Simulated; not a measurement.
Ge: single-point calculation

Ge (Im-3m, 1 atom in the cell), computed with DFT, PBE, PAW with the program's default frozen-core files, scalar-relativistic, no spin polarisation.

Its volume is 0.50 times that of the source entry. It belongs to a series of runs on one base structure; here: volume scaled by 0.502, to set the pressure. Figures and captions count atoms from 1; the log counts them from 0 in places.

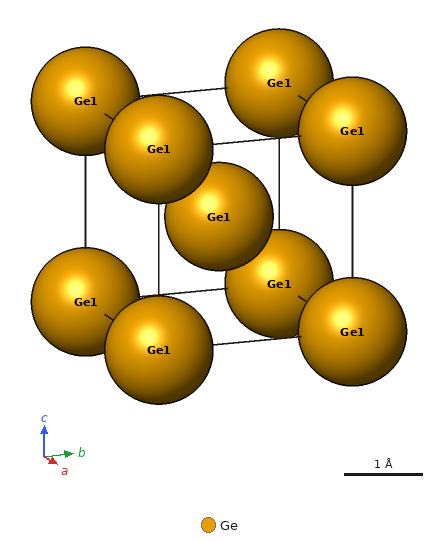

Fig. 1: The input geometry (spheres-only view of the cell 2 times as large as that of the calculation, set on its symmetry axes, seen slightly off an axis; atoms are numbered from 1 in the order of the input).

Summary:

```json
{"quantity": "outcome", "value": "converged"}
{"quantity": "space group (tolerance 0.01 Å)", "value": "Im-3m (229)"}
{"quantity": "electrons treated", "value": "14"}
{"quantity": "free energy", "value": "−4291.2295 eV"}
{"quantity": "Fermi energy", "value": "25.260 eV"}
{"quantity": "pressure", "value": "217.39 GPa"}
{"quantity": "largest force (length of the vector)", "value": "under 0.001 eV/Å"}
{"quantity": "hardware", "value": "1 thread of Intel Xeon (Sapphire Rapids), 64 GiB of memory available, shared host"}
{"quantity": "wall time", "value": "3 s"}
{"quantity": "peak memory", "value": "0.35 GiB"}
```

The cell is under a pressure of 217 GPa at this level, so it is not at its equilibrium volume.

Input:
```yaml
crystal:
  lattice:
    - [-1.3398003464, 1.3398003464, 1.3398003464]
    - [1.3398003464, -1.3398003464, 1.3398003464]
    - [1.3398003464, 1.3398003464, -1.3398003464]
  atoms:
    - { symbol: Ge, position: [0.0, 0.0, 0.0] }
kpoints:
  mp_grid: { grid: [20, 20, 20] }
scf:
  occupations: { method: fermi_dirac, width: 0.05 }
hamiltonian:
  xc: pbe
  pseudopotentials: { kind: paw }
output:
  forces: true
  stress: true
  eigenvalues: true
  write_density: true
  write_potential: true
  elf: true
  volumetric_format: npy
```

Launch command:
```bash
dft run input.yaml --threads 1 --pin off --max-ram 3584MiB --backend cpu --events-out ev --progress --plain --runs-dir out
```

Output:
```
Engine: dft, x86_64-unknown-linux-gnu
Pseudopotentials: kind: paw
Pseudopotential: Ge, paw, valence charge 14, recommended cutoff 420 eV (normal), Ge.paw
Functional definition: PBE
  parameter kappa = 0.804
  parameter beta = 0.06672455060314922
  exchange = pbe_x(kappa = kappa, mu = beta*pi^2/3)
  correlation = pbe_c(beta = beta)
Crystal: 1 atoms, lattice volume = 9.620 Å³
Basis set: ecut = 420 eV, 201 PW (Γ), exchange–correlation on 32×32×32 points (8 copies of the dense FFT grid, shifted against one another)
Bands: 11, of which v1, the nominal top of the filled ones, is band 7 counted from 1 (6 counted from 0)
Symmetry: 48 space group operations
Space group: Im-3m (ITA 229), of the structure as read, at distance tolerance 2.1e-5 Å
k-points: 256 of 8000
Non-local potential: Ge, projectors of the file, l = 0: 2, l = 1: 2, l = 2: 3, l = 3: 1
PAW form: soft (Blöchl's): semilocal exchange-correlation on the pseudo side does not see the compensation charge
PAW one-centre angular grid: Ge, 590 points (default); XC on 64 Gauss nodes
Initial density: superposition of atomic densities (neutral atoms: chi_scale 0, normalization atom), corrected by the library's trained network
Initial wavefunctions: pseudopotential atomic-orbital guess
Functional: x = pbe(κ = 0.804, μ = 0.2195149727645171), c = pbe(β = 0.06672455060314922)
SCF iter   1: F=—  HF=-4291.230606 eV  |F-HF|=—  |Δ(HF+E_count)|=         —  Δρ=7.54e-3  dr2=2.48e-3  ethr=1.77e-3  ⟨swp⟩=5.2  Hψ=15099  notcnv=0
preconditioner: auto → none  [metal: Δε(μ)=0.049 eV  Ē_g=32.862 eV  σ=0.050 eV  W_gap=0.24  n_scr=0 (ndim 8)  ℏωp=44.8 eV  f_vac=0.000  D(μ)=0.29/eV (n_scr^D=0)]
SCF iter   2: F=—  HF=-4291.229507 eV  |F-HF|=—  |Δ(HF+E_count)|=   1.10e-3  Δρ=2.66e-3  dr2=2.69e-4  ethr=1.77e-5  ⟨swp⟩=3.0  Hψ=7489  notcnv=0  defer=57
SCF iter   3: F=—  HF=-4291.229506 eV  |F-HF|=—  |Δ(HF+E_count)|=   1.72e-7  Δρ=8.01e-4  dr2=2.33e-5  ethr=1.92e-6  ⟨swp⟩=1.0  Hψ=2752  notcnv=0  defer=60
SCF iter   4: F=—  HF=-4291.229513 eV  |F-HF|=—  |Δ(HF+E_count)|=   6.43e-6  Δρ=5.87e-5  dr2=1.42e-7  ethr=1.66e-7  ⟨swp⟩=2.0  Hψ=4217  notcnv=0  defer=60
iter 5 did not close the SCF: its close was put off for the readings that it lacked (scf_convergence_deferred on its scf_iter line)
SCF iter   5: F=-4291.229513 eV  HF=-4291.229513 eV  |F-HF|=4.88e-8  |Δ(HF+E_count)|=   7.64e-8  Δρ=2.46e-5  dr2=2.80e-8  ethr=1.02e-9  ⟨swp⟩=2.0  Hψ=4545  notcnv=0  defer=60
SCF iter   6: F=-4291.229513 eV  HF=-4291.229513 eV  |F-HF|=6.60e-10  |Δ(HF+E_count)|=   2.22e-8  Δρ=2.91e-6  dr2=3.94e-10  ethr=2.00e-10  ⟨swp⟩=4.7  Hψ=13496  notcnv=0
SCF 1 converged in 6 iterations: F = -4291.229513 eV  dr2 = 3.94e-10
  greatest PAW one-centre occupation: 0.999 electrons in one spin orbital (limit 2), on the Ge atom at site 0 (counted from 0), in its partial waves of l = 2
```

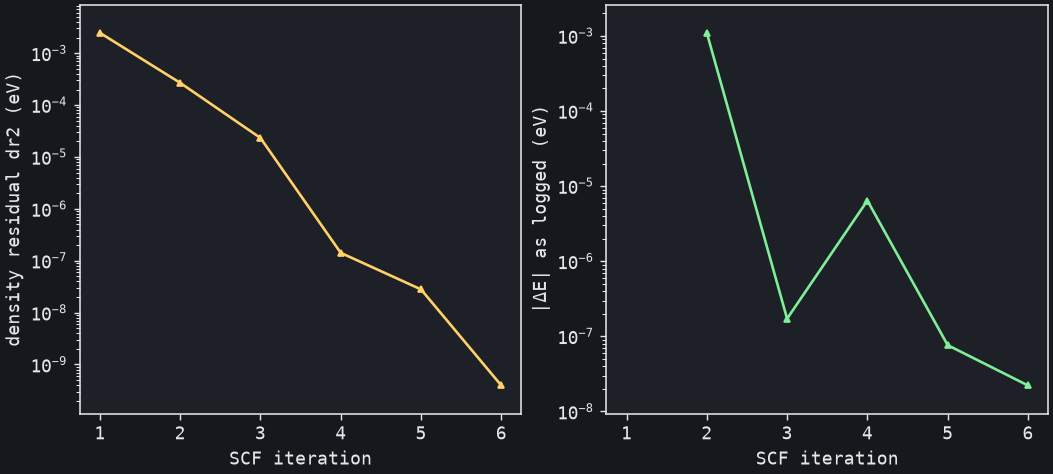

Fig. 2: Convergence of the self-consistent field: density residual dr2 and size of the energy change against the SCF iteration. The residual falls at every step.

```
SCF converged after 6 iterations
Free energy (F): -4291.229513 eV
Harris-Foulkes:  -4291.229513 eV  (|F-HF|=6.60e-10)
Internal energy: -4291.227231 eV  (E = F + TS)
E sigma→0 (E₀):  -4291.228372 eV
Entropy (-TS):   -0.002282 eV (-2.282 meV/atom)
Fermi energy:    25.260215 eV
--- Per-component energies (eV) ---
  E_band       = 62.423298
  E_kinetic    = 126.380776
  E_local      = -1541.010571  (includes V_loc(G=0)·N_el)
  E_nonlocal   = 421.321966
  E_hartree    = 719.644574
  E_xc         = -82.598561
  E_vxc        = -73.887141  (∫ρ·V_xc dr)
  E_paw        = -2018.426435  (= ΣΔE_a)
  E_vpaw       = -309.672187  (= ΣTr[D̂ρ^β])
  E_aug_tail   = 0.000234  (compensation charges beyond the density's cutoff)
  E_ewald      = -1916.539214
  E_smearing   = -0.002282  (= −TS)
  E_closure    = 0.000000  (closes the sum)
  Σ components = -4291.229513   (vs F -4291.229513, Δ=0.00e0)
--- Forces (eV/Å), atoms counted from 1 ---
  atom   1  Ge    -0.00000000    -0.00000000    -0.00000000
  max |Σ_I F_I| component: 6.37e-32 eV/Å
--- Stress (GPa, compression-positive) ---
      217.385039       0.000000      -0.000000
        0.000000     217.385039      -0.000000
       -0.000000       0.000000     217.385039
  P = ⅓ Tr σ = 217.3850 GPa (2173.850 kbar)
--- Band table (eV; the first three rows and the last of 256) ---
  k-point 0: bands = ["-0.8402", "-0.8402", "-0.8402", "-0.3351", "-0.3351", "4.2031", "44.2369", "44.2369", "44.2369", "45.7568", "45.7568"]
  k-point 1: bands = ["-0.8461", "-0.8366", "-0.8210", "-0.3411", "-0.3350", "4.3117", "42.1335", "43.0148", "43.6610", "44.4231", "44.7547"]
  k-point 2: bands = ["-0.8635", "-0.8285", "-0.7653", "-0.3580", "-0.3347", "4.6396", "38.7162", "41.2257", "42.2705", "42.9586", "44.0093"]
  k-point 255: bands = ["-1.1659", "-1.1659", "-0.0951", "-0.0951", "-0.0951", "23.7220", "23.7220", "23.7220", "28.7372", "28.7372", "29.4409"]
```

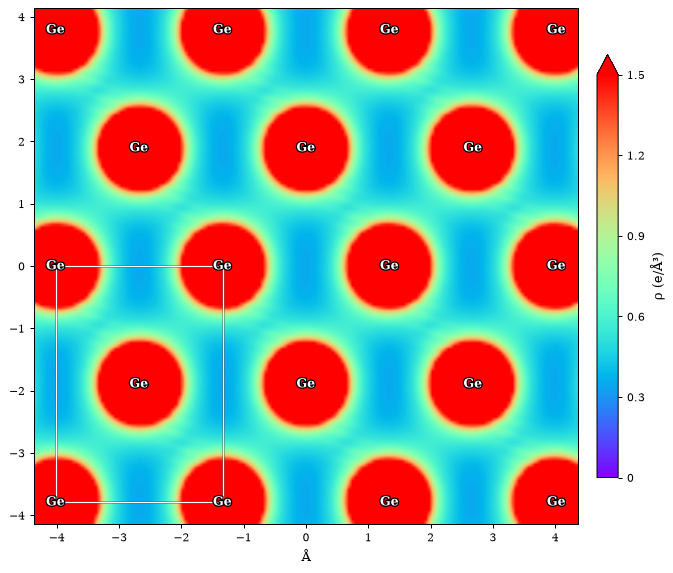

Fig. 3: Valence pseudo-density on the (11̄0) plane of the conventional cell. The section cuts through Ge sites. Ge–Ge (2.32 Å): ρ is about 0.57 e/Å³ halfway. Away from the nuclei the density in this plane falls to 0.35 e/Å³ at its lowest. The fields are those of the smooth PAW valence density.

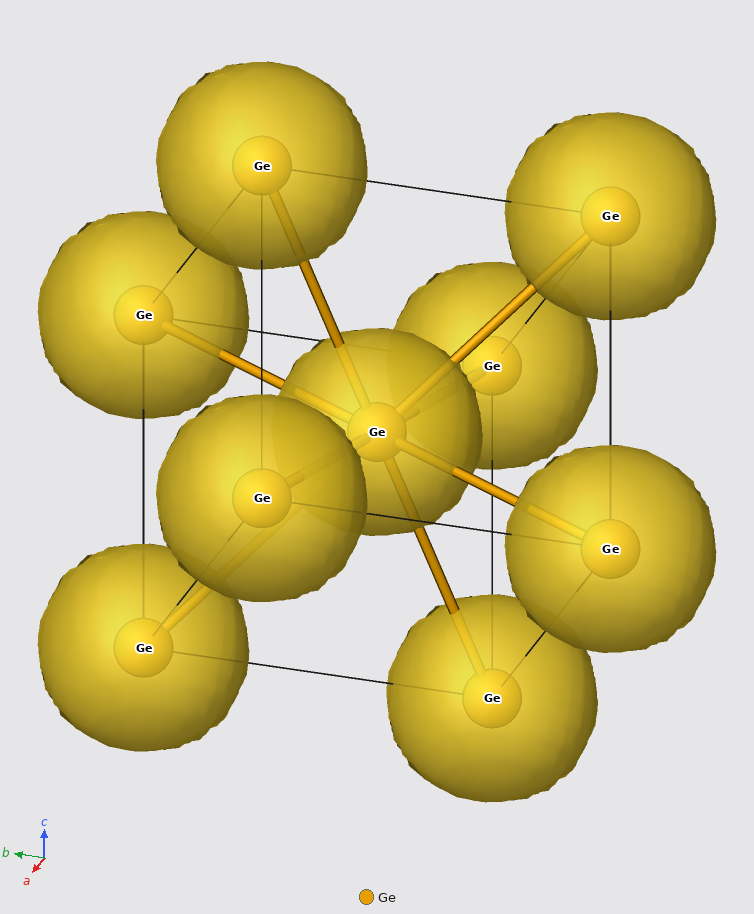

Fig. 4: Isosurface of the valence pseudo-density at 1 e/Å³ (yellow), seen at an oblique angle. Sticks mark near contacts. The outline is the cell set on symmetry axes. At this value the density breaks into separate islands; it holds about 70 % of the electrons treated as valence (semicore included). It is pinched off along the Ge–Ge (2.32 Å) contacts. On the grid the lowest density along these lines, outside the cores, is 0.57 e/Å³ (Ge–Ge, 2.32 Å).

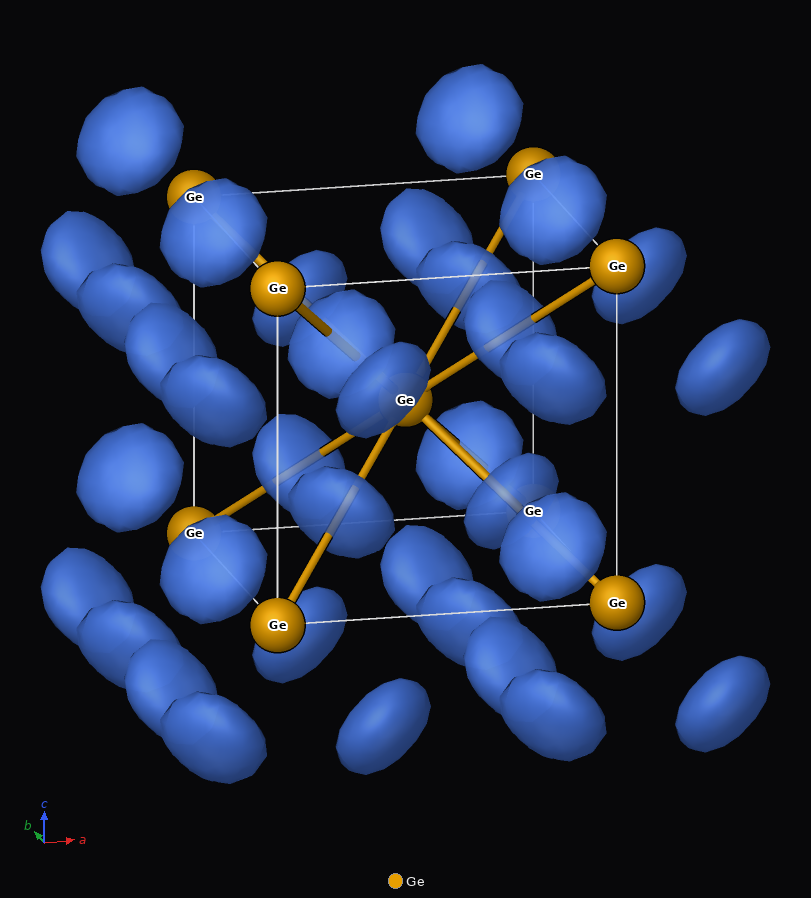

Fig. 5: Isosurface of the ELF at 0.45 (blue), seen slightly off an axis. Only the valence region is drawn (cores and ρ < 0.01 e/Å³ removed). Sticks mark near contacts. The outline is the cell set on symmetry axes. Profiles from the grid: Ge–Ge (2.32 Å): the ELF is about 0.50 at the midpoint, which marks nearly free electrons, as in a simple metal.
